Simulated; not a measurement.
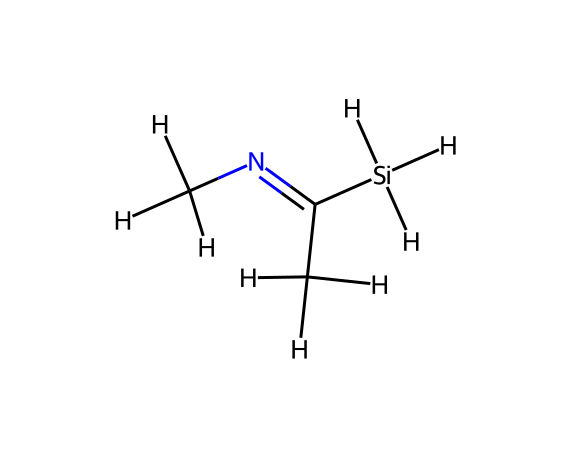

The geometry was computed by an optimisation with PBE0-D4/def2-TZVP. No frequency run is at hand to confirm it as a minimum. Level of theory: RKS PBE0-D4/def2-TZVPP.

Estimate the dispersion correction.

Answer. −23.8 kJ/mol.

What is the HOMO–LUMO gap?

Answer. 6.24 eV.

Estimate the HOMO energy (Kohn–Sham orbital).

Answer. −6.84 eV.

Timing: the PBE0-D4/def2-TZVPP single point behind this (14 atoms in its input) took 3.5 s of wall time on 4 threads of Arm Neoverse V1. The host was shared, and the program was a development build.
